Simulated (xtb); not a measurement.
**Geometry relaxation, with input and output: C3H11AsSi (part 3 of 3)**

C3H11AsSi; GFN2-xTB, GBSA solvent methanol (xtb 6.7.1 later snapshot). The starting geometry was optimised with GFN2-xTB.

Geometry of the input (Å):
```
C  0.6662  1.8906  -0.0240
C  1.6847  0.8089  0.3078
Si 0.9586  -0.9412  0.0736
As -1.1032  -1.0126  1.1682
C  -2.2521  -0.8951  -0.4370
H  1.0728  2.8863  0.1476
H  0.3624  1.8242  -1.0677
H  -0.2239  1.7780  0.6023
H  2.5695  0.9398  -0.3145
H  2.0093  0.9323  1.3432
H  1.9344  -1.9103  0.5997
H  0.8643  -1.2017  -1.3775
H  -1.0978  -2.5167  1.2023
H  -1.9054  -1.5458  -1.2379
H  -3.2770  -1.1689  -0.1845
H  -2.2628  0.1323  -0.8017
```

**Trajectory as extended XYZ, continued**
```
16
Properties=species:S:1:pos:R:3 step=3 energy=-438.75261
C     0.6733    1.9015   -0.0254
C     1.6860    0.8132    0.3088
Si    0.9555   -0.9350    0.0731
As   -1.1068   -1.0202    1.1642
C    -2.2644   -0.9023   -0.4367
H     1.0849    2.8944    0.1493
H     0.3740    1.8366   -1.0702
H    -0.2183    1.7905    0.5980
H     2.5734    0.9378   -0.3120
H     2.0097    0.9337    1.3450
H     1.9286   -1.9111    0.6059
H     0.8765   -1.2055   -1.3798
H    -1.0911   -2.5296    1.1953
H    -1.9190   -1.5542   -1.2371
H    -3.2884   -1.1751   -0.1788
H    -2.2738    0.1254   -0.7997
16
Properties=species:S:1:pos:R:3 step=4 energy=-438.75264
C     0.6751    1.9012   -0.0258
C     1.6866    0.8126    0.3089
Si    0.9522   -0.9339    0.0717
As   -1.1096   -1.0219    1.1663
C    -2.2638   -0.9034   -0.4365
H     1.0878    2.8935    0.1504
H     0.3768    1.8383   -1.0710
H    -0.2178    1.7916    0.5962
H     2.5747    0.9376   -0.3108
H     2.0088    0.9326    1.3456
H     1.9268   -1.9063    0.6044
H     0.8761   -1.2030   -1.3806
H    -1.0911   -2.5298    1.1964
H    -1.9195   -1.5554   -1.2373
H    -3.2871   -1.1777   -0.1773
H    -2.2759    0.1240   -0.8006
```

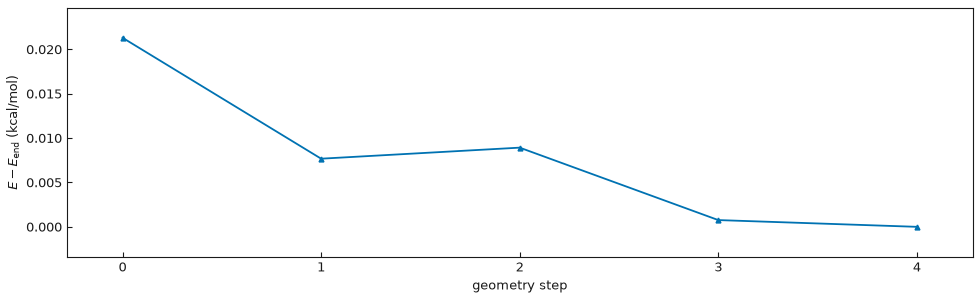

Fig. 1: Progress of the relaxation, step by step (steps are counted from 0).

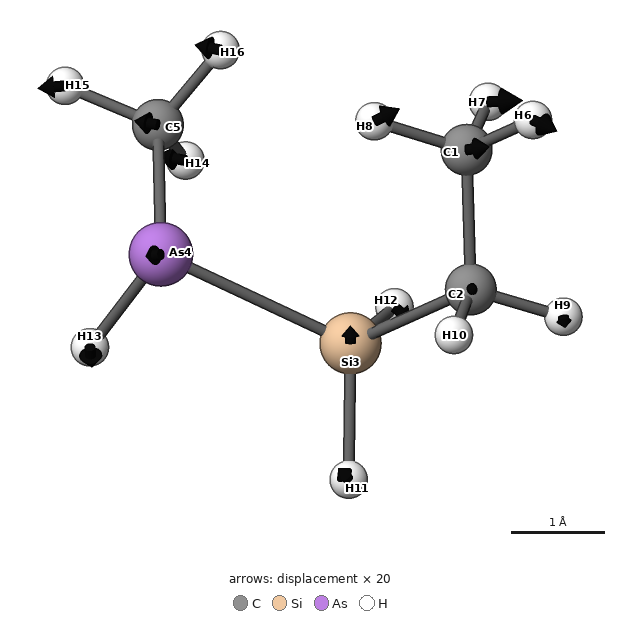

Fig. 2: The starting structure with the displacements as black arrows, magnified 20 times (ball-and-stick view, seen at a tilt). The two geometries are laid on each other by the best rigid fit. The largest move after the best rigid fit is that of H7, 0.020 Å. Largest moves by element: H 0.020 Å, C 0.014 Å, As 0.011 Å, Si 0.010 Å. The energy falls by 0.02 kcal/mol in 4 geometry steps. (Atoms are counted from 1 in the order of the input.)

**Results in brief**

```json
{"quantity": "outcome", "value": "converged"}
{"quantity": "electrons treated", "value": "32"}
{"quantity": "total energy", "value": "−16.123862 hartree"}
{"quantity": "dispersion energy", "value": "−0.011149 hartree"}
{"quantity": "solvation energy", "value": "−0.007347 hartree"}
{"quantity": "basis functions", "value": "43"}
{"quantity": "HOMO", "value": "−9.83 eV"}
{"quantity": "LUMO", "value": "−5.23 eV"}
{"quantity": "dipole moment", "value": "1.37 D"}
{"quantity": "peak memory", "value": "0.072 GiB"}
```

**Notes**

Settings noted for this run: method = gfn2-xtb; task = optimise; x = {"surface_grid": "normal"}; geo = {"prev": "A"}; sm = GBSA; solvent = methanol.

Timing: the xtb run behind this (16 atoms in its input) needed 0.07 s (wall time) on one thread of Arm Neoverse V1. Command: `xtb input.xyz --gfn2 --gbsa methanol --opt -I input.inp | tee run.log`. The host was shared, so the time is rough.
